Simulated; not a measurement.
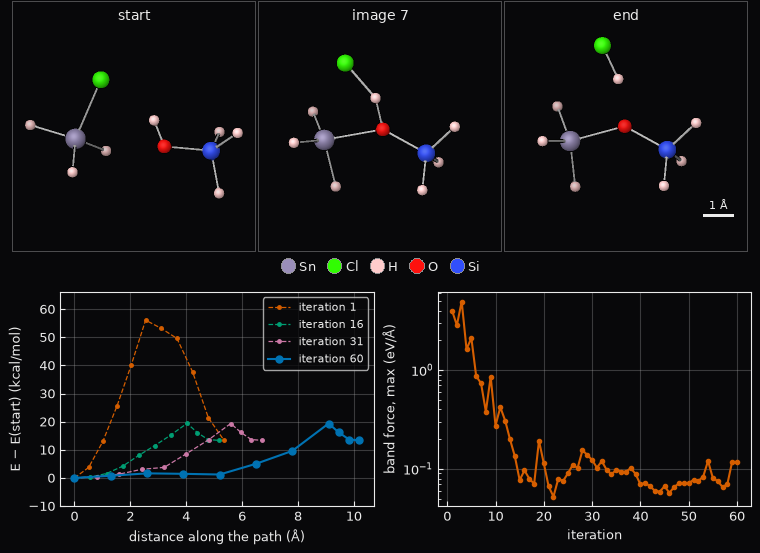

A nudged-elastic-band calculation for SnSiH7OCl, made up at the start of SnH3Cl and SiH$_{4}$O. Images are numbered from 0 (start) to 10 (end). The plot follows the band through its iterations. The picture is a ball-and-stick view, seen at a tilt.

Theory: RKS B3LYP/def2-SVP. Set-up: 9 movable images; climbing image; force threshold 0.05 eV/Å; iteration limit 60; starting path through a guess of the saddle point.

### How did the profile develop, and is the result final?

The result isn't final. The band hadn't converged when the run stopped after 60 iterations. The largest component of the band force went from 4 to 0.12 eV/Å. The barrier read from it is provisional, though the highest image hardly moved in the last two iterations. The first iteration put the highest image at 56.1 kcal/mol. The energy climbs by 19.3 kcal/mol to image 7 and then falls by 6.0 kcal/mol, so the end point sits at +13.4 kcal/mol.

Limits of the set-up: the start holds two separate molecules, 2.3 Å apart at their closest, whose relative position is a soft coordinate and is computed without a dispersion correction.

The run took 13 min on 4 threads of Arm Neoverse V2, with other jobs on the host, peak memory 0.32 GiB.
